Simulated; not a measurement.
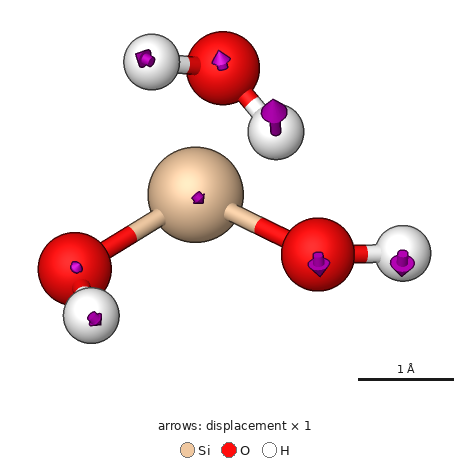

This is a relaxation of SiH4O3 (started from a transition state, displaced along its imaginary mode). The starting structure is drawn; purple arrows show the displacements, at their true length. The two geometries are superimposed by the best rigid fit.

Style: ball-and-stick. Shown at a tilt.

All numbers below come from an electronic-structure code, RKS PBE0-D4/def2-TZVP.

Input file:
```yaml
crystal:
  periodic: [false, false, false]
  atoms:
    - {symbol: Si, position_ang: [-0.567107, -0.498350, 0.912011]}
    - {symbol: O, position_ang: [0.230861, -1.117372, -0.520018]}
    - {symbol: H, position_ang: [-0.365009, 0.228446, -0.966382]}
    - {symbol: O, position_ang: [0.726006, 0.342764, 1.546981]}
    - {symbol: O, position_ang: [-0.913538, 0.827624, -0.590408]}
    - {symbol: H, position_ang: [-0.146375, -1.892678, -0.944437]}
    - {symbol: H, position_ang: [1.530350, 0.424163, 1.012653]}
    - {symbol: H, position_ang: [-0.495187, 1.685403, -0.450400]}
basis:
  gaussian: {orbitals: def2-TZVP}
hamiltonian: {xc: pbe0, dispersion: d4}
relax: {f_tol: 0.005, max_steps: 200}
```

Run as
```bash
dft run in.yaml --threads 2 --pin off --events-out ev --progress --plain --max-ram 4352MiB
```

Question: Which element moves most?

Answer: Hydrogen: up to 0.59 Å, against 0.29 Å for oxygen.

Question: Describe the change and its energy.

Answer: After 13 accepted moves (14 points after the start) the energy has fallen by 59.1 kJ/mol. Largest force component: 4.8 eV/Å at the start, 0.0035 eV/Å at the end. The line search rejected the trial step at point 5 of the run, counted from 0. The atom that moves furthest after the best rigid fit is H3 (0.59 Å). Largest moves by element: H 0.59 Å, O 0.29 Å, Si 0.13 Å. Some distances before and after: Si1–H3 2.024 → 2.583 Å, Si1–O5 2.034 → 2.311 Å, H3–O5 0.895 → 0.966 Å, Si1–O2 1.752 → 1.693 Å. Bond angles that change, for instance: H3–O5–H8 113.0° → 106.0°, Si1–O2–H6 117.8° → 114.3°, Si1–O4–H7 118.4° → 115.2°. Cost: 42 s on 2 threads of Arm Neoverse V1 (shared host).
